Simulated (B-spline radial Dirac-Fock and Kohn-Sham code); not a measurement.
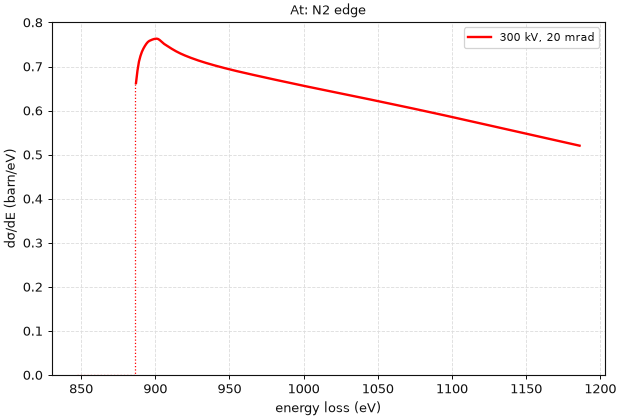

Energy-differential cross section of an inner-shell edge in electron energy loss, for the beam voltage and collection angle in the key. Species: neutral astatine, N2 (4p1/2) edge at 886.0 eV. The calculation used the first Born approximation on oscillator strengths in a Dirac–Hartree–Slater potential with a Latter tail, continuum alone (no white lines or fine structure) (a B-spline radial code).

**What shape has the edge at 300 kV, 20 mrad?**

A delayed maximum about 15 eV above the edge; the outgoing d wave must pass a centrifugal barrier.
